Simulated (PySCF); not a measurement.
## Geometry relaxation of CH3BF3Ge (charge +1) (part 4 of 4)

Continued. System: CH3BF3Ge, charge +1, SMILES [CH3][Ge+]([F])[B](F)F. Method: HF/3-21G, RHF (PySCF 2.14.0). The atoms were displaced at random from an optimised geometry.

Geometry of the input (Å):
```
C  -1.8618  -0.1664  -0.0025
Ge 0.0241  0.2343  -0.0008
F  0.1502  1.9547  -0.0361
B  2.3196  -0.3222  -0.0312
F  3.0353  0.6961  0.0241
F  2.7649  -1.5188  0.0831
H  -2.0179  -1.2118  -0.1277
H  -2.2030  0.1771  -0.8780
H  -2.1807  0.2432  0.9202
```

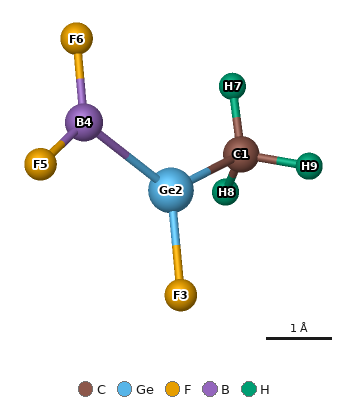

The geometry at step 8 of the log (ball-and-stick view, seen at a tilt; atoms are numbered from 1 in the order of the input).

### Trajectory as extended XYZ, continued
```
9
Properties=species:S:1:pos:R:3:forces:R:3 step=7 energy=-66012.15971
C    -1.6100   -0.2377   -0.0192    0.0174  -0.0090   0.0025
Ge    0.1240    0.5624   -0.0070   -0.0058   0.0074   0.0030
F     0.0900    2.2300   -0.0055    0.0027  -0.0048   0.0005
B     2.0619   -0.2671    0.0115    0.0054   0.0091  -0.0018
F     3.1085    0.5260   -0.0328    0.0002  -0.0004  -0.0014
F     2.1441   -1.5810    0.0667   -0.0021  -0.0072   0.0017
H    -1.5476   -1.3186   -0.0351   -0.0056   0.0011   0.0018
H    -2.1706    0.0994   -0.8877   -0.0080   0.0039  -0.0081
H    -2.1695    0.0731    0.8603   -0.0043   0.0000   0.0018
9
Properties=species:S:1:pos:R:3:forces:R:3 step=8 energy=-66012.15972
C    -1.6098   -0.2379   -0.0193    0.0052  -0.0022  -0.0008
Ge    0.1239    0.5628   -0.0064   -0.0006  -0.0019   0.0017
F     0.0907    2.2303   -0.0047   -0.0012   0.0010   0.0011
B     2.0621   -0.2667    0.0114    0.0029   0.0016  -0.0017
F     3.1091    0.5256   -0.0343   -0.0024  -0.0016  -0.0011
F     2.1433   -1.5807    0.0676   -0.0005   0.0001   0.0017
H    -1.5478   -1.3188   -0.0353   -0.0008   0.0004   0.0003
H    -2.1706    0.0994   -0.8879   -0.0017   0.0012  -0.0023
H    -2.1701    0.0724    0.8600   -0.0009   0.0014   0.0011
```

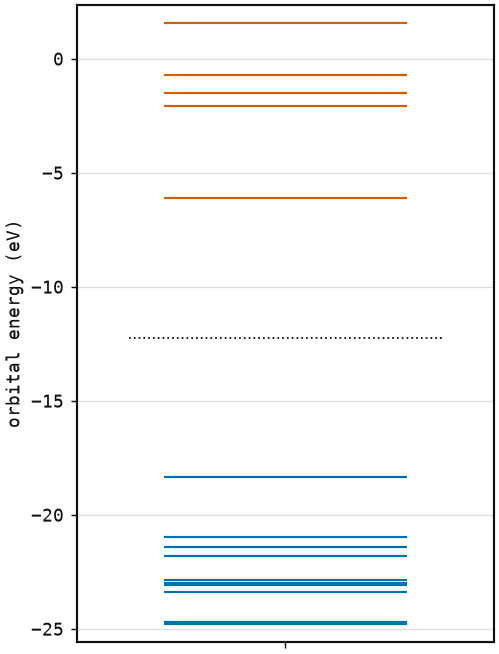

Orbital energies near the frontier; the dotted line parts filled from empty levels, and levels within 0.02 eV of each other stand side by side. Highest filled −18.36 eV, lowest empty −6.13 eV, 12.23 eV apart.

### Results in brief

| quantity | value |
| --- | --- |
| outcome | converged |
| total energy | −2425.902125 hartree |
| basis functions | 73 |
| HOMO | −18.36 eV |
| LUMO | −6.13 eV |
| hardware | 1 thread of Intel Xeon (Granite Rapids), 176 GiB of memory available, shared host |
| wall time | 17 s |
| peak memory | 0.19 GiB |

### Remarks

Also noted for this run: dipole of an ion depends on the origin.
